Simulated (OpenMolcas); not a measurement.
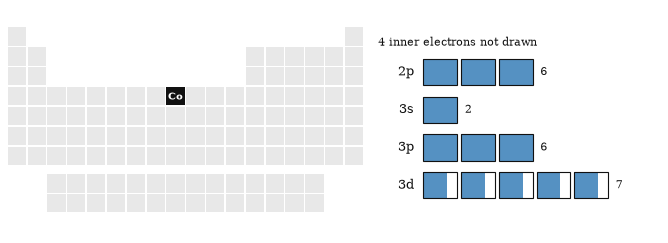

Left, the place of cobalt in the periodic table; right, the outer shells of the leading configuration of the lowest level: a box for each of the 2l + 1 orbitals, shaded by the share of the shell that is filled, with the electron count at the right.

## Co²⁺ complex: multiconfigurational calculation (part 1 of 2)

- system: Co²⁺ with 6 ligands (Cl; octahedron, 2.5 Å), neutralised by 6 outer point charges of +0.67 e, whose field is part of the energies.
- method: state-averaged CASSCF, active space 7 electrons in the shell 3d, basis ANO-RCC-VTZP on the metal and ANO-RCC-VDZP on the ligands, DKH2 scalar Hamiltonian, spin-orbit coupling by RASSI with atomic mean-field integrals (OpenMolcas)

**Input file**
```
&GATEWAY
Coord
7

Co 0.0 0.0 0.0
Cl 2.500000 0.000000 0.000000
Cl 0.000000 2.500000 0.000000
Cl -2.500000 0.000000 0.000000
Cl 0.000000 -2.500000 0.000000
Cl 0.000000 0.000000 2.500000
Cl 0.000000 0.000000 -2.500000
Basis=Co.ANO-RCC-VTZP,Cl.ANO-RCC-VDZP
Group=XYZ
NoMove
AngMom=0.0 0.0 0.0
AMFI
RICD
XField
3 Angstrom 0
5.100000 0.000000 0.000000 0.666667
0.000000 5.100000 0.000000 0.666667
0.000000 0.000000 5.100000 0.666667
&SEWARD
&RASSCF
FileOrb=start.orb
Symmetry=1
Spin=4
nActEl=7 0 0
Inactive=30 33
Ras2=5 0
CIRoot=10 10 1
SDav=10
CIMx=300
Iter=150 100
PrWF=0.3
OrbListing=Nothing
MaxOrb=0
LevShft=1.0
>>> COPY $Project.JobIph JOB001
&RASSCF
FileOrb=start.orb
Symmetry=1
Spin=2
nActEl=7 0 0
Inactive=30 33
Ras2=5 0
CIRoot=40 40 1
SDav=40
CIMx=300
Iter=150 100
PrWF=0.3
OrbListing=Nothing
MaxOrb=0
LevShft=1.0
>>> COPY $Project.JobIph JOB002
&RASSI
NrOfJobIphs=2 10 40
1 2 3 4 5 6 7 8 9 10
1 2 3 4 5 6 7 8 9 10 11 12 13 14 15 16 17 18 19 20 21 22 23 24 25 26 27
28 29 30 31 32 33 34 35 36 37 38 39 40
IphNames
JOB001
JOB002
EJob
SpinOrbit
DIPRint=1.0
SOCoupling=1000.0
Subsets=2
Property=9
'ANGMOM' 1 'ANGMOM' 2 'ANGMOM' 3 'MLTPL  1' 1 'MLTPL  1' 2 'MLTPL  1' 3
'AMFI' 1 'AMFI' 2 'AMFI' 3
SOProperty=3
'ANGMOM' 1 'ANGMOM' 2 'ANGMOM' 3
```

The file start.orb holds starting orbitals from an earlier step. A driver script formed the levels outside the program, from RASSI's spin-orbit matrix and the active-space energies, averaged over the components of each term or state.

Hardware: 1 thread of Arm Neoverse V1, 24 GiB of memory available, shared host.

Launched with:
```bash
OMP_NUM_THREADS=1 MOLCAS_MEM=2457 MOLCAS_PROJECT=a pymolcas a.inp > a.log  # once for each step of the input, in one work folder
```

**Output (extracts)**
```
--- SEWARD ---
Basis set label: CO.ANO-RCC...6S5P3D2F1G.

      Electronic valence basis set:
      ------------------
      Associated Effective Charge  27.000000 au
      Associated Actual Charge     27.000000 au
      Nuclear Model: Point charge

      Shell  nPrim  nBasis  Cartesian Spherical Contaminant
         s      21       6        X
         p      15       5        X
         d      10       3                 X
         f       6       2                 X
         g       4       1                 X
                  Relativistic Douglas-Kroll-Hess integrals:
                    - DKH order of Hamiltonian: 2
                    - DKH order of Properties : 0
                  Atomic mean-field integrals
--- RASSCF ---
Wave function specifications:
      -----------------------------

      Number of closed shell electrons         126
      Number of electrons in active shells       7
      Max number of holes in RAS1 space          0
      Max nr of electrons in RAS3 space          0
      Number of inactive orbitals               63
      Number of active orbitals                  5
      Number of secondary orbitals              99
      Spin quantum number                      1.5
      State symmetry                             1
Orbital specifications:
      -----------------------

      Symmetry species                           1   2
                                                ag  au
      Frozen orbitals                            0   0
      Inactive orbitals                         30  33
      Active orbitals                            5   0
      RAS1 orbitals                              0   0
      RAS2 orbitals                              5   0
      RAS3 orbitals                              0   0
      Secondary orbitals                        49  50
      Deleted orbitals                           0   0
      Number of basis functions                 84  83
      Number of CSFs                            10
      Number of root(s) required                10
      Iter CI   SX   CI       RASSCF       Energy    max ROT     max BLB   max BLB  Level Ln srch  Step   QN
          iter iter root      energy       change     param      element    value   shift minimum  type update
 Nr of preliminary CI iterations:   1
      Total energies have been shifted. Add                -4000.00 au
        1   1   14    0  -158.56143300    0.00E+00  -4.46E-02   33  39 1  1.84E-01*  1.20   0.00    SX    NO
        2   1   14    0  -158.85639589   -2.95E-01* -2.96E-02    6  46 2  8.69E-02*  1.00   0.00    SX    NO
        3   1   13    0  -158.92798369   -7.16E-02* -1.63E-02   33  78 2 -3.63E-02*  0.99   0.00    SX    NO
        4   1   13    0  -158.94340819   -1.54E-02* -6.56E-03   33  56 2 -2.15E-02*  0.96   0.00    SX    NO
        5   1   13    0  -158.94796489   -4.56E-03* -7.95E-03    8  42 1 -1.50E-02*  0.96   2.31    LS   YES
        6   1   12    0  -158.95011859   -2.15E-03*  3.75E-03    5  45 2 -1.71E-02*  0.95   1.08    QN   YES
        7   1   11    0  -158.95074871   -6.30E-04* -3.16E-03   15  60 2  3.86E-03*  0.94   1.32    QN   YES
        8   1   11    0  -158.95100059   -2.52E-04* -1.22E-03    5  45 2  2.18E-03*  0.94   1.30    QN   YES
        9   1   10    0  -158.95103951   -3.89E-05* -5.68E-04    9  57 2 -7.86E-04*  0.95   1.34    QN   YES
       10   1    9    0  -158.95104743   -7.91E-06*  2.42E-04    8  57 1 -3.77E-04*  0.95   1.34    QN   YES
       11   1    8    0  -158.95104909   -1.66E-06* -1.50E-04    8  57 1 -2.13E-04*  0.95   1.34    QN   YES
       12   1    8    0  -158.95104951   -4.21E-07* -9.46E-05    8  57 1 -1.02E-04*  0.95   1.47    QN   YES
       13   1    7    0  -158.95104964   -1.30E-07* -3.26E-05    8  36 1 -4.39E-05   0.95   1.31    QN   YES
       14   1    7    0  -158.95104966   -2.53E-08* -1.05E-05    8  36 1 -1.58E-05   0.95   1.28    QN   YES
       15   1    6    0  -158.95104967   -5.28E-09  -5.03E-06   27  78 2  9.92E-06   0.95   1.23    QN   YES
      Convergence after 15 iterations
       16   1    6    0  -158.95104967   -1.42E-09  -5.03E-06   27  78 2  3.60E-06   0.95   1.23    QN   YES
      Natural orbitals and occupation numbers for root  1
      sym 1:   1.000000   1.853470   1.146530   1.853470   1.146530
      Natural orbitals and occupation numbers for root  2
      sym 1:   1.853959   1.853959   1.146041   1.146041   1.000000
      Natural orbitals and occupation numbers for root  3
      sym 1:   1.853962   1.146038   1.146038   1.853962   1.000000
::    RASSCF root number  1 Total energy:  -4158.98609600
::    RASSCF root number  2 Total energy:  -4158.98609600
::    RASSCF root number  3 Total energy:  -4158.98609600
::    RASSCF root number  4 Total energy:  -4158.97242987
::    RASSCF root number  5 Total energy:  -4158.97242987
::    RASSCF root number  6 Total energy:  -4158.97242987
::    RASSCF root number  7 Total energy:  -4158.95587863
::    RASSCF root number  8 Total energy:  -4158.89301349
::    RASSCF root number  9 Total energy:  -4158.89301349
::    RASSCF root number 10 Total energy:  -4158.89301349
--- RASSCF ---
Wave function specifications:
      -----------------------------

      Number of closed shell electrons         126
      Number of electrons in active shells       7
      Max number of holes in RAS1 space          0
      Max nr of electrons in RAS3 space          0
      Number of inactive orbitals               63
      Number of active orbitals                  5
      Number of secondary orbitals              99
      Spin quantum number                      0.5
      State symmetry                             1
Orbital specifications:
      -----------------------

      Symmetry species                           1   2
                                                ag  au
      Frozen orbitals                            0   0
      Inactive orbitals                         30  33
      Active orbitals                            5   0
      RAS1 orbitals                              0   0
      RAS2 orbitals                              5   0
      RAS3 orbitals                              0   0
      Secondary orbitals                        49  50
      Deleted orbitals                           0   0
      Number of basis functions                 84  83
      Number of CSFs                            40
      Number of root(s) required                40
      Iter CI   SX   CI       RASSCF       Energy    max ROT     max BLB   max BLB  Level Ln srch  Step   QN
          iter iter root      energy       change     param      element    value   shift minimum  type update
 Nr of preliminary CI iterations:   1
      Total energies have been shifted. Add                -4000.00 au
        1   1    8    0  -158.83234981    0.00E+00   9.31E-03   32  38 1 -1.58E-02*  0.97   0.00    SX    NO
        2   1   10    0  -158.83294150   -5.92E-04*  6.75E-03   21  46 2 -9.67E-03*  0.98   0.00    SX    NO
        3   1   10    0  -158.83309949   -1.58E-04* -3.45E-03   32  38 1 -3.07E-03*  0.97   0.00    SX    NO
        4   1    9    0  -158.83314819   -4.87E-05*  2.29E-03   19  44 2 -1.59E-03*  0.97   0.00    SX    NO
        5   1    8    0  -158.83316416   -1.60E-05*  2.29E-03   23  35 1 -7.99E-04*  0.97   2.01    LS   YES
        6   1    9    0  -158.83316962   -5.46E-06* -9.70E-04   21  46 2  1.84E-03*  0.97   1.02    QN   YES
        7   1    8    0  -158.83317243   -2.82E-06*  8.29E-05   35  41 1  3.11E-04*  0.97   0.86    QN   YES
        8   1    7    0  -158.83317260   -1.65E-07* -3.47E-05   22  36 1 -8.11E-05   0.97   1.14    QN   YES
        9   1    7    0  -158.83317262   -2.84E-08*  3.00E-05   22  36 1 -4.73E-05   0.97   1.37    QN   YES
       10   1    6    0  -158.83317263   -7.59E-09  -9.79E-06   22  36 1 -1.63E-05   0.97   1.20    QN   YES
      Convergence after 10 iterations
       11   1    6    0  -158.83317263   -1.33E-09  -9.79E-06   22  42 1 -7.03E-06   0.97   1.20    QN   YES
      Natural orbitals and occupation numbers for root  1
      sym 1:   0.348537   1.895152   1.833583   1.076643   1.846085
      Natural orbitals and occupation numbers for root  2
      sym 1:   1.882964   1.821395   0.348537   1.076643   1.870462
      Natural orbitals and occupation numbers for root  3
      sym 1:   0.886478   1.660445   1.321259   1.655678   1.476139
::    RASSCF root number  1 Total energy:  -4158.90664735
::    RASSCF root number  2 Total energy:  -4158.90664734
::    RASSCF root number  3 Total energy:  -4158.89858968
::    RASSCF root number  4 Total energy:  -4158.89858968
::    RASSCF root number  5 Total energy:  -4158.89858968
::    RASSCF root number  6 Total energy:  -4158.89704699
::    RASSCF root number  7 Total energy:  -4158.89704699
::    RASSCF root number  8 Total energy:  -4158.89704699
::    RASSCF root number  9 Total energy:  -4158.88958428
::    RASSCF root number 10 Total energy:  -4158.87349228
::    RASSCF root number 11 Total energy:  -4158.87349228
::    RASSCF root number 12 Total energy:  -4158.87349228
::    RASSCF root number 13 Total energy:  -4158.86788583
::    RASSCF root number 14 Total energy:  -4158.86788583
::    RASSCF root number 15 Total energy:  -4158.86788583
::    RASSCF root number 16 Total energy:  -4158.86722182
::    RASSCF root number 17 Total energy:  -4158.86722182
::    RASSCF root number 18 Total energy:  -4158.86722182
::    RASSCF root number 19 Total energy:  -4158.86157816
::    RASSCF root number 20 Total energy:  -4158.86157816
::    RASSCF root number 21 Total energy:  -4158.85340856
::    RASSCF root number 22 Total energy:  -4158.85340856
::    RASSCF root number 23 Total energy:  -4158.85340856
::    RASSCF root number 24 Total energy:  -4158.85255623
::    RASSCF root number 25 Total energy:  -4158.85255623
::    RASSCF root number 26 Total energy:  -4158.85028104
::    RASSCF root number 27 Total energy:  -4158.85028104
::    RASSCF root number 28 Total energy:  -4158.85028104
::    RASSCF root number 29 Total energy:  -4158.78536249
::    RASSCF root number 30 Total energy:  -4158.78536249
```

(Continued in part 2.) Outcome of the run: converged.

Time and hardware: the OpenMolcas run behind this (7 atoms in its input) took 39 s (wall time) on one thread of Arm Neoverse V1. The machine was shared, so the time is rough.
